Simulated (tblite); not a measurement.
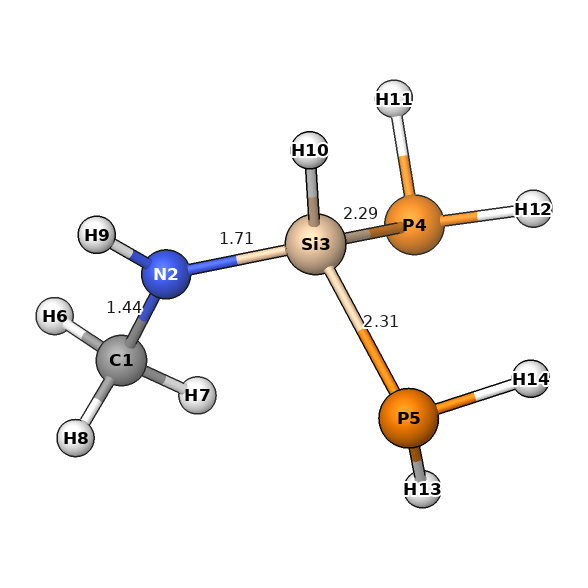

Bond lengths are marked in Å; every bond is drawn as one stick. Charge +1, doublet. The computed structure is the end point of a GFN2-xTB optimisation. A GFN2-xTB frequency run at this geometry shows a minimum.

**Which of the marked bonds are single, double, triple or aromatic?**

C1–N2 single; N2–Si3 single; Si3–P4 single; Si3–P5 single. This is one Lewis structure.

**Give the structure as SMILES.**

C[NH+][SiH](P)P

Cost: the GFN2-xTB harmonic vibrations run behind this (14 atoms in its input) took 1.6 s of wall time on one thread of AMD EPYC, with a peak memory of 0.18 GiB. The host was shared, so the time is rough.
